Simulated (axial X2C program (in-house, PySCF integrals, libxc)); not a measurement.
SbK: relativistic diatomic calculation

System: SbK, single determinant with M_S = 1 and |Λ| = 0.
Method: r2SCAN0, spin-free X2C-1e, Sb dyall-cv3z, K dyall-cv3z (cores contracted) (axial X2C program (in-house, PySCF integrals, libxc)).

Input file:
```
{"zs": [51, 19], "q": 0, "bas": ["dyall-cv3z", "dyall-cv3z"], "levels": ["PBE0", "HF", "r2SCAN0"], "cc": true, "r0": 3.36, "thr": -1.0, "nmax": 90, "npts": 10, "nst": 2, "ntry": 6}
```

The line is the task of a batch: nuclear charges, charge, bases, the levels to run, a first guess of the distance and further settings. This report covers r2SCAN0 without spin-orbit coupling. The log is that of the reference distance 3.307 Å.

Hardware: 1 thread of Intel Xeon @ 2.80GHz (Skylake/Cascade Lake), 24 GiB of memory available, shared host.

The run was one of a batch that the task file lists, launched with:
```bash
python <driver script> task.json out
```

Output:
```
spin-free X2C-1e  r2SCAN0
basis functions 222  fitting functions 1016  grid points 5808
iter        total energy     max residual
   1      -7083.042175134     1.31e-01
   2      -7083.045439254     2.04e-03
   3      -7083.045497700     4.18e-03
   4      -7083.045522960     4.84e-04
   5      -7083.045526157     6.15e-04
   6      -7083.045527794     1.89e-04
   7      -7083.045528248     4.28e-05
   8      -7083.045528293     2.26e-05
   9      -7083.045528303     8.26e-06
converged
one-electron -10042.14810885  Coulomb 3009.91533777  exact exchange -50.58171455  xc functional -155.28780632  nuclear repulsion 155.05676365
```

The points of the curve:

```csv
R (Å),E (hartree),"dipole (D; origin at the first atom, positive when the second is positive)",highest filled (eV),lowest empty (eV)
3.109,−7083.043292,9.57,−3.86,−1.28
3.208,−7083.044999,9.84,−3.84,−1.23
3.307,−7083.045528,10.10,−3.81,−1.18
3.423,−7083.045051,10.39,−3.78,−1.22
3.538,−7083.043688,10.65,−3.74,−1.27
```

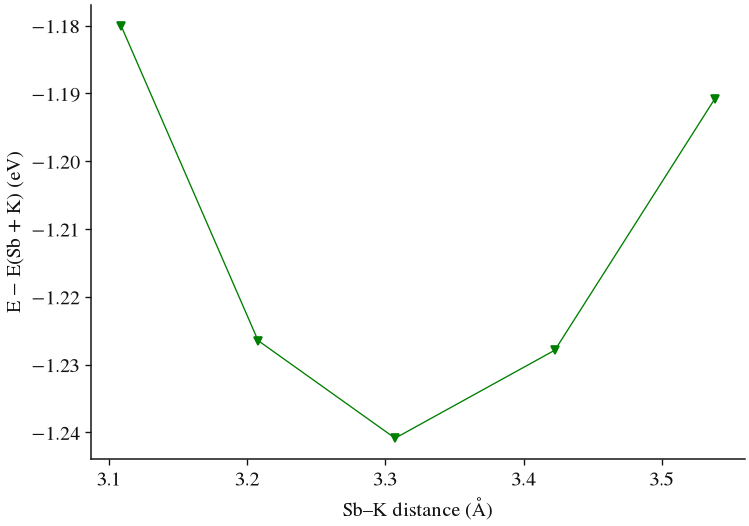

Energy at 5 bond lengths, for one set of occupations held fixed; the line joins the points. A polynomial of degree 3 through 5 points gives rₑ = 3.313 Å, ωₑ = 149.1 cm⁻¹ and Bₑ = 0.05213 cm⁻¹. The minimum lies 1.24 eV below Sb + K, each computed as one determinant at the same level.

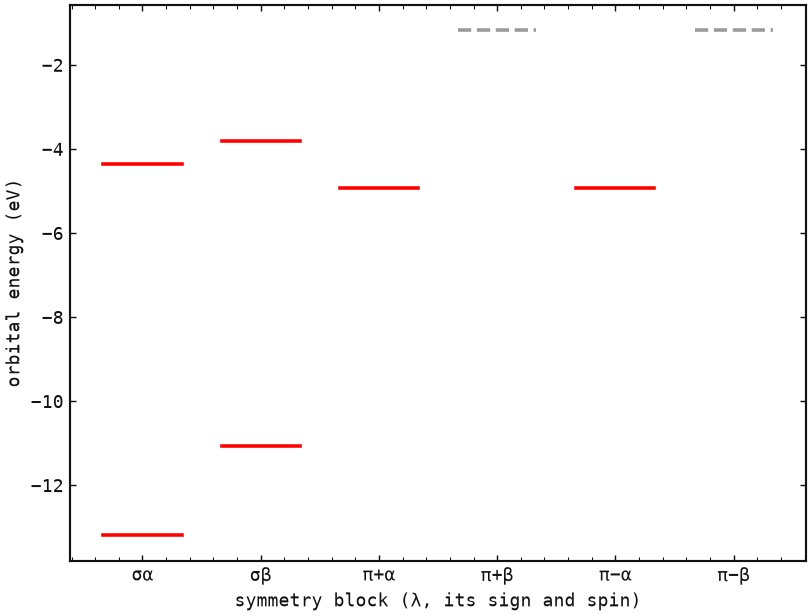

Orbital energies near the frontier at 3.31 Å, filled (solid) and empty (dashed); a label such as π−α means λ = −1 and α spin. The highest filled orbital (σβ; 78 % Sb p, 15 % K s) lies at −3.81 eV, the lowest empty one (π+β; 80 % Sb p, 13 % K p) at −1.18 eV.

Summary:

- outcome: converged
- bond length rₑ: 3.313 Å
- ωₑ: 149.1 cm⁻¹
- energy at the minimum: −7083.04553 hartree
- depth below the fragments: 1.24 eV
- largest ⟨S²⟩ along the curve: 2.03
- wall time: 8.6 s
- peak memory: 0.94 GiB

Remarks:

To bear in mind: 5 of the 10 points asked for were kept.
